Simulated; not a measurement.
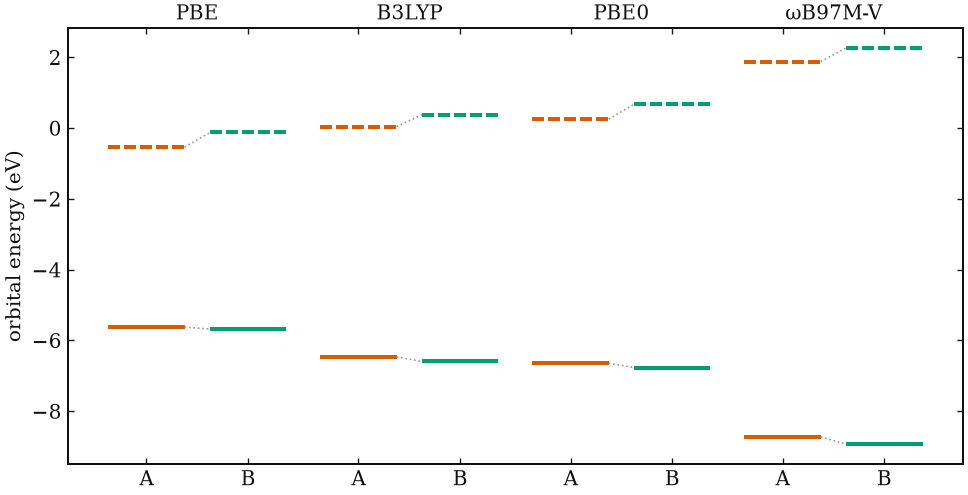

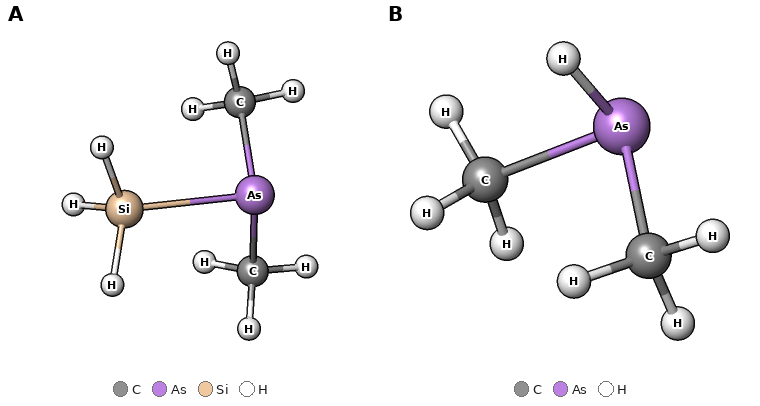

One change: A, C₂H₉AsSi (SMILES C[As](C)[SiH3]), becomes B, C₂H₇As (SMILES C[AsH]C). SiH₃ on As is replaced by H. HOMO (solid) and LUMO (dashed) computed in def2-TZVPP at PBE0-D4/def2-TZVP geometries, both minima by their frequencies, gas phase. Empty levels above zero depend strongly on the basis.

**What does the change do to HOMO and LUMO?**

PBE: the HOMO falls by 0.05 eV, the LUMO rises by 0.41 eV, and the separation goes from 5.09 to 5.55 eV. B3LYP: the HOMO falls by 0.13 eV, the LUMO rises by 0.34 eV, and the separation goes from 6.51 to 6.98 eV. PBE0: the HOMO falls by 0.12 eV, the LUMO rises by 0.42 eV, and the separation goes from 6.90 to 7.44 eV. ωB97M-V: the HOMO falls by 0.21 eV, the LUMO rises by 0.38 eV, and the separation goes from 10.61 to 11.20 eV.

**Do the functionals agree on the effect?**

They agree on the direction for both levels; the HOMO shift lies between −0.21 and −0.05 eV and the LUMO shift between 0.34 and 0.42 eV, while the separations themselves differ by up to 5.6 eV between functionals.
